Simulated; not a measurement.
# NaVSe3 (model cell, started as cubic perovskite with V in the octahedra): following an unstable mode, part 2 of 3

Which phase does NaVSe3 (model cell, started as cubic perovskite with V in the octahedra) fall into along its unstable mode, and how much energy does it gain?

DFT PBE, scalar-relativistic, plane waves, PAW.

So far, highest frequency on the path or at a solved wavevector (cm⁻¹): step 2 (phonons on a q mesh) 250. Also lowest frequency on the path (cm⁻¹): step 2 -146.

The structure was built from a prototype and need not be the compound's stable phase.

### Step 5. Energy along the mode, all amplitudes (two of the runs are shown above)

An imaginary frequency means negative curvature, so the energy should fall and then rise again as anharmonic terms take over.

This step gave:

| Property | Result |
| --- | --- |
| depth at the lowest point sampled | 28.41 meV/atom |
| largest atomic shift at that point | 0.32 Å |

The energy from the parent by largest atomic shift:

```csv
largest atomic shift (Å),energy from the parent (meV/atom)
0.000,0
0.040,-0.622
0.080,-2.41
0.140,-7.18
0.220,-17.6
0.320,-28.4
0.450,-23.0
0.600,23.0
```

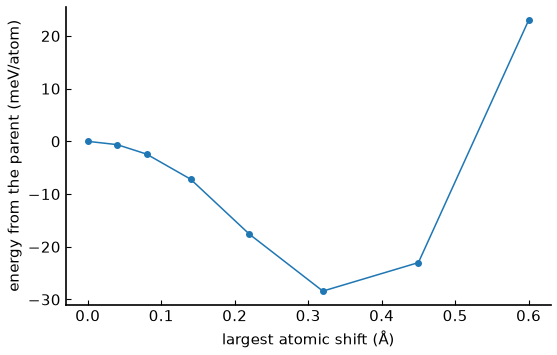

Energy from the parent against largest atomic shift.

Displacement at unit largest shift by atom:

```csv
atom,x (Å),y (Å),z (Å),size
Na1,0.000,0.000,0.000,0.000
Na2,0.000,0.000,0.000,0.000
V3,-0.707,0.707,0.000,1.000
V4,0.707,-0.707,0.000,1.000
Se5,0.000,0.000,0.000,0.000
Se6,0.000,0.000,0.000,0.000
Se7,0.279,0.078,0.000,0.290
Se8,-0.279,-0.078,0.000,0.290
Se9,-0.078,-0.279,0.000,0.290
Se10,0.078,0.279,0.000,0.290
```

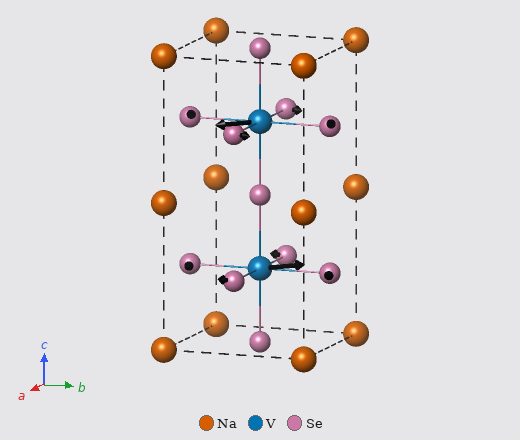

Displacement at unit largest shift as arrows, the longest 1.000 Å. Some periodic images of atoms are drawn too.

The lowest of the steps tried is at 0.32 Å, 28.4 meV/atom below the parent; the bottom of the well need not coincide with a step.

### Step 6. Relaxation from the frozen mode

Starting from the lowest point found, all atoms and the cell are let go, so that strain and other modes of the same symmetry can join in.

The input, input.yaml:

```yaml
crystal:
  lattice:
    - [4.8990130555, 0.0, 0.0]
    - [0.0, 4.8990130555, 0.0]
    - [0.0, 0.0, 9.798026111]
  atoms:
    - { symbol: Na, position: [0.0, 0.0, 0.0] }
    - { symbol: Na, position: [0.0, 0.0, 0.5] }
    - { symbol: V, position: [0.453812295, 0.546187705, 0.25] }
    - { symbol: V, position: [0.546187705, 0.453812295, 0.75] }
    - { symbol: Se, position: [0.5, 0.5, 0.5] }
    - { symbol: Se, position: [0.5, 0.5, 0.0] }
    - { symbol: Se, position: [0.5182067413, 0.0050698796, 0.25] }
    - { symbol: Se, position: [0.4817932587, -0.0050698796, 0.75] }
    - { symbol: Se, position: [-0.0050698796, 0.4817932587, 0.25] }
    - { symbol: Se, position: [0.0050698796, 0.5182067413, 0.75] }
kpoints:
  mp_grid: { grid: [6, 6, 4] }
hamiltonian:
  xc: pbe
scf:
  occupations: { method: methfessel_paxton, width: 0.15 }
output:
  forces: true
  stress: true
  eigenvalues: true
relax:
  adjacent_minimum: "off"
  f_tol: 0.002
  max_steps: 120
  cell: { stress_tol: 0.03 }
```

On the command line:

```sh
> dft run input.yaml --threads 8 --pin off --max-ram 14336MiB --backend cpu --events-out ev --progress --plain --runs-dir out
```

Numbers of over 12 decimals in the logs are rounded to 6 here.

Log:

```text
[...]
Crystal: 10 atoms, lattice volume = 235.156 Å³
Basis set: ecut = 420 eV, 4597 PW (Γ), exchange–correlation on 72×72×144 points (8 copies of the dense FFT grid, shifted against one another)
Bands: 84, of which v1, the nominal top of the filled ones, is band 70 counted from 1 (69 counted from 0)
Symmetry: 8 space group operations
[...]
k-points: 39 of 144
[...]
SCF iter   1: F=—  HF=-41617.037633 eV  |F-HF|=—  |Δ(HF+E_count)|=         —  Δρ=2.46e-3  dr2=1.65e-2  ethr=1.77e-3  ⟨swp⟩=5.9  Hψ=11212  notcnv=0
[...]
SCF iter   7: F=-41617.039246 eV  HF=-41617.039246 eV  |F-HF|=1.23e-8  |Δ(HF+E_count)|=   3.77e-8  S|Δr|=    0.00e0  Δρ=3.78e-6  dr2=2.58e-8  ethr=7.14e-11  ⟨swp⟩=7.3  Hψ=13787  notcnv=0
SCF 1 converged in 7 iterations: F = -41617.039246 eV  dr2 = 2.58e-8
[...]
relax step   1: F+E_penalty+E_count = -41617.03924557 eV  Δ(F+E_penalty+E_count) = +0.000e0 eV  max|allowed force component| = 3.455e-1 eV/Å  Δτ_max = 0.0000 Å  P = +1.109 GPa  Ω = 235.156 Å³  (7 SCF iters, dr2 threshold 1.00e-7 eV, accepted)
Crystal: 10 atoms, lattice volume = 236.591 Å³
Basis set: ecut = 420 eV, 4633 PW (Γ), exchange–correlation on 72×72×144 points (8 copies of the dense FFT grid, shifted against one another)
[...]
SCF iter   8: F=-41617.175087 eV  HF=-41617.175087 eV  |F-HF|=1.42e-8  |Δ(HF+E_count)|=   5.02e-8  S|Δr|=    0.00e0  Δρ=2.74e-6  dr2=2.05e-8  ethr=7.14e-10  ⟨swp⟩=6.9  Hψ=10918  notcnv=0
SCF 2 converged in 8 iterations: F = -41617.175087 eV  dr2 = 2.05e-8
relax step   2: F+E_penalty+E_count = -41617.17508696 eV  Δ(F+E_penalty+E_count) = -1.358e-1 eV  max|allowed force component| = 2.484e-1 eV/Å  Δτ_max = 0.1725 Å  P = -0.105 GPa  Ω = 236.591 Å³  energy of the carried Pulay correction = -1.430e-4 eV  (8 SCF iters, dr2 threshold 1.00e-6 eV, accepted)
Crystal: 10 atoms, lattice volume = 239.345 Å³
Basis set: ecut = 420 eV, 4669 PW (Γ), exchange–correlation on 72×72×144 points (8 copies of the dense FFT grid, shifted against one another)
[...]
SCF iter   6: F=-41617.244545 eV  HF=-41617.244545 eV  |F-HF|=1.78e-8  |Δ(HF+E_count)|=   1.09e-6  S|Δr|=    0.00e0  Δρ=1.39e-5  dr2=3.76e-7  ethr=7.14e-10  ⟨swp⟩=5.8  Hψ=15988  notcnv=0
SCF 3 converged in 6 iterations: F = -41617.244545 eV  dr2 = 3.76e-7
relax step   3: F+E_penalty+E_count = -41617.24454545 eV  Δ(F+E_penalty+E_count) = -6.946e-2 eV  max|allowed force component| = 2.493e-1 eV/Å  Δτ_max = 0.0843 Å  P = -0.617 GPa  Ω = 239.345 Å³  energy of the carried Pulay correction = -4.149e-4 eV  (6 SCF iters, dr2 threshold 1.00e-6 eV, accepted)
[... from here on, the SCF cycles and remarks between the steps are left out ...]
relax step   4: F+E_penalty+E_count = -41617.29943544 eV  Δ(F+E_penalty+E_count) = -5.489e-2 eV  max|allowed force component| = 1.414e-1 eV/Å  Δτ_max = 0.0914 Å  P = +0.088 GPa  Ω = 238.936 Å³  energy of the carried Pulay correction = -3.746e-4 eV  (7 SCF iters, dr2 threshold 1.00e-6 eV, accepted)
relax step   5: F+E_penalty+E_count = -41617.31868635 eV  Δ(F+E_penalty+E_count) = -1.925e-2 eV  max|allowed force component| = 8.984e-2 eV/Å  Δτ_max = 0.0288 Å  P = +0.408 GPa  Ω = 240.180 Å³  energy of the carried Pulay correction = -4.967e-4 eV  (6 SCF iters, dr2 threshold 1.00e-6 eV, accepted)
relax step   6: F+E_penalty+E_count = -41617.33630865 eV  Δ(F+E_penalty+E_count) = -1.762e-2 eV  max|allowed force component| = 5.377e-2 eV/Å  Δτ_max = 0.0682 Å  P = +0.400 GPa  Ω = 245.454 Å³  energy of the carried Pulay correction = -1.007e-3 eV  (6 SCF iters, dr2 threshold 8.38e-7 eV, accepted)
relax step   7: F+E_penalty+E_count = -41617.35053905 eV  Δ(F+E_penalty+E_count) = -1.423e-2 eV  max|allowed force component| = 2.455e-2 eV/Å  Δτ_max = 0.0353 Å  P = +0.167 GPa  Ω = 249.156 Å³  energy of the carried Pulay correction = -1.358e-3 eV  (6 SCF iters, dr2 threshold 9.82e-7 eV, accepted)
relax step   8: F+E_penalty+E_count = -41617.40402377 eV  Δ(F+E_penalty+E_count) = -5.348e-2 eV  max|allowed force component| = 4.267e-2 eV/Å  Δτ_max = 0.0847 Å  P = +0.234 GPa  Ω = 256.184 Å³  energy of the carried Pulay correction = -2.011e-3 eV  (7 SCF iters, dr2 threshold 6.11e-7 eV, accepted)
relax step   9: F+E_penalty+E_count = -41617.42818097 eV  Δ(F+E_penalty+E_count) = -2.416e-2 eV  max|allowed force component| = 3.192e-1 eV/Å  Δτ_max = 0.0866 Å  P = +0.065 GPa  Ω = 263.576 Å³  energy of the carried Pulay correction = -2.678e-3 eV  (8 SCF iters, dr2 threshold 7.89e-7 eV, accepted)
relax step  10: F+E_penalty+E_count = -41617.35325247 eV  Δ(F+E_penalty+E_count) = +7.493e-2 eV  max|allowed force component| = 5.377e-1 eV/Å  Δτ_max = 0.1093 Å  P = +1.622 GPa  Ω = 260.705 Å³  energy of the carried Pulay correction = -2.421e-3 eV  (9 SCF iters, dr2 threshold 1.00e-6 eV, rejected (line search))
relax step  11: F+E_penalty+E_count = -41617.46637676 eV  Δ(F+E_penalty+E_count) = -3.820e-2 eV  max|allowed force component| = 5.751e-2 eV/Å  Δτ_max = 0.0436 Å  P = -0.132 GPa  Ω = 263.961 Å³  energy of the carried Pulay correction = -2.712e-3 eV  (12 SCF iters, accepted)
relax step  12: F+E_penalty+E_count = -41617.47519311 eV  Δ(F+E_penalty+E_count) = -8.816e-3 eV  max|allowed force component| = 5.624e-2 eV/Å  Δτ_max = 0.0256 Å  P = +0.038 GPa  Ω = 264.041 Å³  energy of the carried Pulay correction = -2.719e-3 eV  (7 SCF iters, dr2 threshold 2.64e-7 eV, accepted)
relax step  13: F+E_penalty+E_count = -41617.49792159 eV  Δ(F+E_penalty+E_count) = -2.273e-2 eV  max|allowed force component| = 4.146e-2 eV/Å  Δτ_max = 0.1063 Å  P = +0.054 GPa  Ω = 268.485 Å³  energy of the carried Pulay correction = -3.110e-3 eV  (9 SCF iters, dr2 threshold 1.98e-7 eV, accepted)
relax step  14: F+E_penalty+E_count = -41617.49617772 eV  Δ(F+E_penalty+E_count) = +1.744e-3 eV  max|allowed force component| = 1.157e-1 eV/Å  Δτ_max = 0.0707 Å  P = +0.129 GPa  Ω = 270.983 Å³  energy of the carried Pulay correction = -3.327e-3 eV  (7 SCF iters, dr2 threshold 4.99e-7 eV, rejected (line search))
relax step  15: F+E_penalty+E_count = -41617.50384445 eV  Δ(F+E_penalty+E_count) = -5.923e-3 eV  max|allowed force component| = 5.652e-3 eV/Å  Δτ_max = 0.0226 Å  P = +0.001 GPa  Ω = 269.148 Å³  energy of the carried Pulay correction = -3.168e-3 eV  (10 SCF iters, accepted)
[...]
relax step  22: F+E_penalty+E_count = -41617.81714487 eV  Δ(F+E_penalty+E_count) = -3.068e-2 eV  max|allowed force component| = 1.036e-1 eV/Å  Δτ_max = 0.0408 Å  P = -0.008 GPa  Ω = 297.364 Å³  energy of the carried Pulay correction = -4.383e-3 eV  (9 SCF iters, dr2 threshold 1.00e-6 eV, accepted)
relax step  23: F+E_penalty+E_count = -41617.82729135 eV  Δ(F+E_penalty+E_count) = -1.015e-2 eV  max|allowed force component| = 1.317e-1 eV/Å  Δτ_max = 0.0598 Å  P = -0.220 GPa  Ω = 302.964 Å³  energy of the carried Pulay correction = -5.546e-3 eV  (8 SCF iters, dr2 threshold 6.70e-7 eV, accepted)
relax step  24: F+E_penalty+E_count = -41617.83256490 eV  Δ(F+E_penalty+E_count) = -5.274e-3 eV  max|allowed force component| = 2.769e-2 eV/Å  Δτ_max = 0.0149 Å  P = +0.016 GPa  Ω = 299.245 Å³  energy of the carried Pulay correction = -4.792e-3 eV  (8 SCF iters, dr2 threshold 1.00e-6 eV, accepted)
relax step  25: F+E_penalty+E_count = -41617.83247194 eV  Δ(F+E_penalty+E_count) = +9.295e-5 eV  max|allowed force component| = 1.575e-2 eV/Å  Δτ_max = 0.0081 Å  P = -0.001 GPa  Ω = 300.404 Å³  energy of the carried Pulay correction = -5.031e-3 eV  (6 SCF iters, dr2 threshold 4.79e-8 eV, accepted)
relax step  26: F+E_penalty+E_count = -41617.83269620 eV  Δ(F+E_penalty+E_count) = -2.243e-4 eV  max|allowed force component| = 3.073e-3 eV/Å  Δτ_max = 0.0032 Å  P = -0.017 GPa  Ω = 299.879 Å³  energy of the carried Pulay correction = -4.923e-3 eV  (7 SCF iters, dr2 threshold 1.55e-8 eV, accepted)
relax step  27: F+E_penalty+E_count = -41617.83272591 eV  Δ(F+E_penalty+E_count) = -2.971e-5 eV  max|allowed force component| = 2.003e-4 eV/Å  Δτ_max = 0.0001 Å  P = -0.001 GPa  Ω = 299.769 Å³  energy of the carried Pulay correction = -4.901e-3 eV  (6 SCF iters, dr2 threshold 5.90e-10 eV, accepted)
relax step  28: F+E_penalty+E_count = -41617.86299205 eV  Δ(F+E_penalty+E_count) = -3.027e-2 eV  max|allowed force component| = 8.374e-4 eV/Å  Δτ_max = 0.0000 Å  P = +0.165 GPa  Ω = 299.769 Å³  stress off target by 4.52e-1 GPa  SCF on the basis re-selected at this cell (its energy is not comparable with the rows above)  (9 SCF iters)
relax step  29: F+E_penalty+E_count = -41617.88045307 eV  Δ(F+E_penalty+E_count) = -1.746e-2 eV  max|allowed force component| = 1.569e-2 eV/Å  Δτ_max = 0.0322 Å  P = +0.112 GPa  Ω = 305.196 Å³  energy of the carried Pulay correction = -4.870e-4 eV  (6 SCF iters, dr2 threshold 5.11e-7 eV, accepted)
relax step  30: F+E_penalty+E_count = -41617.89425087 eV  Δ(F+E_penalty+E_count) = -1.380e-2 eV  max|allowed force component| = 5.749e-2 eV/Å  Δτ_max = 0.0579 Å  P = +0.196 GPa  Ω = 312.112 Å³  energy of the carried Pulay correction = -1.260e-3 eV  (7 SCF iters, dr2 threshold 1.75e-7 eV, accepted)
relax step  31: F+E_penalty+E_count = -41617.89729100 eV  Δ(F+E_penalty+E_count) = -3.040e-3 eV  max|allowed force component| = 2.567e-2 eV/Å  Δτ_max = 0.0236 Å  P = +0.054 GPa  Ω = 317.408 Å³  energy of the carried Pulay correction = -1.986e-3 eV  (7 SCF iters, dr2 threshold 3.63e-7 eV, accepted)
relax step  32: F+E_penalty+E_count = -41617.89737836 eV  Δ(F+E_penalty+E_count) = -8.736e-5 eV  max|allowed force component| = 2.815e-3 eV/Å  Δτ_max = 0.0019 Å  P = -0.006 GPa  Ω = 317.735 Å³  energy of the carried Pulay correction = -2.034e-3 eV  (6 SCF iters, dr2 threshold 4.12e-8 eV, accepted)
relax step  33: F+E_penalty+E_count = -41617.89736796 eV  Δ(F+E_penalty+E_count) = +1.040e-5 eV  max|allowed force component| = 4.396e-4 eV/Å  Δτ_max = 0.0008 Å  P = +0.001 GPa  Ω = 317.818 Å³  energy of the carried Pulay correction = -2.047e-3 eV  (7 SCF iters, dr2 threshold 4.95e-10 eV, accepted)
relax step  34: F+E_penalty+E_count = -41617.90121191 eV  Δ(F+E_penalty+E_count) = -3.844e-3 eV  max|allowed force component| = 6.382e-4 eV/Å  Δτ_max = 0.0000 Å  P = +0.012 GPa  Ω = 317.818 Å³  stress off target by 4.87e-2 GPa  SCF on the basis re-selected at this cell (its energy is not comparable with the rows above)  (9 SCF iters)
relax step  35: F+E_penalty+E_count = -41617.90157465 eV  Δ(F+E_penalty+E_count) = -3.627e-4 eV  max|allowed force component| = 1.350e-3 eV/Å  Δτ_max = 0.0097 Å  P = +0.012 GPa  Ω = 319.458 Å³  energy of the carried Pulay correction = -1.302e-4 eV  (7 SCF iters, dr2 threshold 5.92e-9 eV, accepted)
relax step  36: F+E_penalty+E_count = -41617.90156957 eV  Δ(F+E_penalty+E_count) = +5.075e-6 eV  max|allowed force component| = 1.165e-3 eV/Å  Δτ_max = 0.0054 Å  P = +0.005 GPa  Ω = 320.565 Å³  energy of the carried Pulay correction = -2.222e-4 eV  (9 SCF iters, accepted)
[...]
SCF iter   8: F=-41617.901794 eV  HF=-41617.901794 eV  |F-HF|=0.00e0  |Δ(HF+E_count)|=  2.91e-11  S|Δr|=    0.00e0  Δρ=4.51e-8  dr2=1.23e-11  ethr=1.00e-12  ⟨swp⟩=4.3  Hψ=11652  notcnv=0
SCF 37 converged in 8 iterations: F = -41617.901794 eV  dr2 = 1.23e-11
relax step  37: F+E_penalty+E_count = -41617.90179369 eV  Δ(F+E_penalty+E_count) = -2.241e-4 eV  max|allowed force component| = 1.112e-3 eV/Å  Δτ_max = 0.0000 Å  P = +0.004 GPa  Ω = 320.565 Å³  stress off target by 7.47e-3 GPa  SCF on the basis re-selected at this cell (its energy is not comparable with the rows above)  (8 SCF iters)
[...]
SCF converged after 8 iterations
[...]
Free energy (F): -41617.901794 eV
[...]
Internal energy: -41617.913559 eV  (E = F + TS)
E sigma→0 (E₀):  -41617.904735 eV
Entropy (-TS):   0.011766 eV (1.177 meV/atom)
Fermi energy:    3.593934 eV
[...]
--- Forces (eV/Å), atoms counted from 1 ---
  atom   1  Na     0.00000000     0.00000000    -0.00000000
  atom   2  Na     0.00000000     0.00000000     0.00000000
  atom   3  V     -0.00017034     0.00017034     0.00000000
  atom   4  V      0.00017034    -0.00017034     0.00000000
  atom   5  Se    -0.00000000     0.00000000     0.00000000
  atom   6  Se     0.00000000    -0.00000000     0.00000000
  atom   7  Se     0.00059153     0.00111185     0.00000000
  atom   8  Se    -0.00059153    -0.00111185     0.00000000
  atom   9  Se    -0.00111185    -0.00059153     0.00000000
  atom  10  Se     0.00111185     0.00059153     0.00000000
  max |Σ_I F_I| component: 6.31e-30 eV/Å
--- Stress (GPa, compression-positive) ---
        0.007368       0.000101       0.000000
        0.000101       0.007368       0.000000
        0.000000       0.000000      -0.003779
  P = ⅓ Tr σ = 0.0037 GPa (0.037 kbar)
--- Band table (eV; the first three rows and the last of 39) ---
  k-point 0: bands = [... 66 lower, 2.3680, 2.8032, 3.0484, 3.1986, 3.6469, 4.4170, 4.5617, 5.0180, ... 10 higher]
  k-point 1: bands = [... 66 lower, 2.1810, 2.6465, 2.9296, 3.1594, 4.2413, 4.5564, 4.5926, 4.8508, ... 10 higher]
  k-point 2: bands = [... 66 lower, 1.9687, 1.9687, 3.1416, 3.1416, 4.6776, 4.6776, 4.8230, 4.8230, ... 10 higher]
  k-point 38: bands = [... 66 lower, 2.9213, 2.9213, 3.5716, 3.5716, 4.7120, 4.7120, 4.7464, 4.7464, ... 10 higher]
--- Relaxed structure (33 steps of the walk, 31 accepted, 4 SCFs on fresh bases) ---
  F+E_penalty+E_count = -41617.90179369 eV   max|allowed force component| = 1.112e-3 eV/Å   (the final SCF, on the basis selected at the relaxed cell)
  cell:  # Å, volume = 320.5653 Å³
    - [6.481120, 0.781334, 0.0]
    - [0.781334, 6.481120, 0.0]
    - [0.0, 0.0, 7.744165]
  atoms:
    - { symbol: Na, position: [1.4827791788587863e-19, -6.075314224200178e-19, 0] }
    - { symbol: Na, position: [1.4827791788587844e-19, -6.075314224200178e-19, 0.500000] }
    - { symbol: V, position: [0.340872, 0.659128, 0.250000] }
    - { symbol: V, position: [0.659128, 0.340872, 0.75] }
    - { symbol: Se, position: [0.5, 0.5, 0.500000] }
    - { symbol: Se, position: [0.5, 0.5, 0] }
    - { symbol: Se, position: [0.359547, -0.00262873, 0.250000] }
    - { symbol: Se, position: [0.640453, 0.00262873, 0.75] }
    - { symbol: Se, position: [0.00262873, 0.640453, 0.250000] }
    - { symbol: Se, position: [-0.00262873, 0.359547, 0.75] }
```

Run time: 8.9 min. Hardware: 8 threads of Arm Neoverse N1, shared host; peak memory 1.8 GiB.

Step by step (22 of 37):

```csv
step,energy less that of the first step (eV),largest force component (eV/Å),pressure (GPa),volume (Å³)
1,0.0000,0.3455,1.11,235.16
3,-0.2053,0.2493,-0.62,239.35
4,-0.2602,0.1414,0.09,238.94
6,-0.2971,0.0538,0.40,245.45
8,-0.3648,0.0427,0.23,256.18
10,-0.3140,0.5377,1.62,260.71
11,-0.4271,0.0575,-0.13,263.96
13,-0.4587,0.0415,0.05,268.49
15,-0.4646,0.0057,0.00,269.15
16,-0.4650,0.0078,0.01,269.91
18,-0.4651,0.0011,0.01,269.66
20,-0.6830,0.0649,0.47,280.41
22,-0.7779,0.1036,-0.01,297.36
23,-0.7880,0.1317,-0.22,302.96
25,-0.7932,0.0157,0.00,300.40
27,-0.7935,0.0002,0.00,299.77
28*,-0.8237,0.0008,0.17,299.77
30,-0.8550,0.0575,0.20,312.11
32,-0.8581,0.0028,-0.01,317.74
34*,-0.8620,0.0006,0.01,317.82
35,-0.8623,0.0014,0.01,319.46
37*,-0.8625,0.0011,0.00,320.57
```

Relaxation steps marked * repeat the geometry before them on a plane-wave basis chosen anew for their cell, so energy and pressure can jump there. Other such steps can lie between the rows shown. Relaxation steps 10, 14 were tried and not accepted.

Forces are held to the 8 operations that the run works with; a distortion that breaks them can't arise in this run.

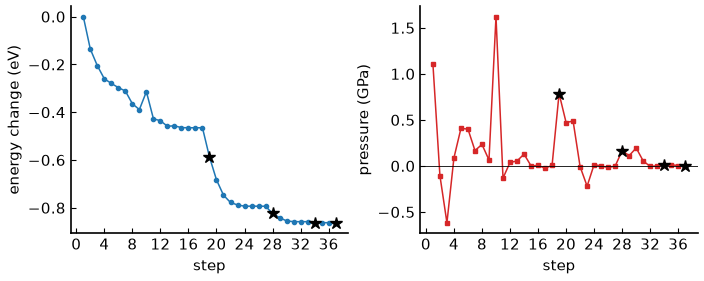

Energy and pressure along the relaxation. Stars mark steps on a basis chosen anew.

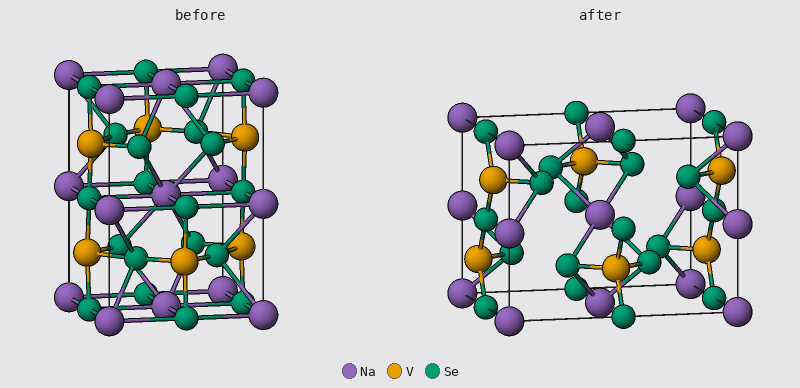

Before and after, at one scale. Bonds to atoms that aren't drawn are left out.

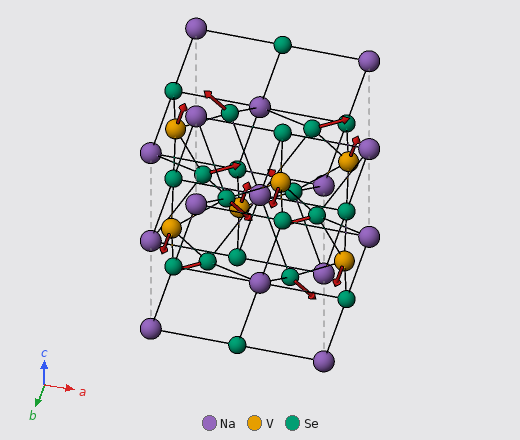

Displacements in the relaxation, exaggerated, measured against the changing cell; the longest in the cell stands for 1.05 Å. Some periodic images of atoms are drawn too.

```csv
cell as run,before,after,change
a (Å),4.899,6.528,+33.3 %
b (Å),4.899,6.528,+33.3 %
c (Å),9.798,7.744,-21.0 %
γ (°),90.00,76.25,-15.3 %
volume (Å³/atom),23.52,32.06,+36.3 %
```

The atoms that moved most (Å, as changes of fractional coordinates times the final cell):

```csv
atom,dx,dy,dz,length
Se7,-1.034,-0.174,0.000,1.049
Se10,-0.174,-1.034,0.000,1.049
Se9,0.174,1.034,0.000,1.049
Se8,1.034,0.174,0.000,1.049
V4,0.644,-0.644,0.000,0.910
V3,-0.644,0.644,0.000,0.910
```

This step gave:

```
pressure          : 0.003652 GPa
volume per atom   : 32.06 Å³
gap on the k-mesh : 0.07178 eV
```

The distorted start has space group Cmcm; the relaxation ends in Cmcm.

(Part 2 of 3 ends here.)

[Logs are printed without paths, hosts, clocks, repeated set-up lines and the standing remarks that a program may print on its own settings, such as how far it seeks lower states.]

[Hosts, paths, dates, database ids (printed as entryN), source tags and the programs' standing remarks are cut or masked in the printed files.]
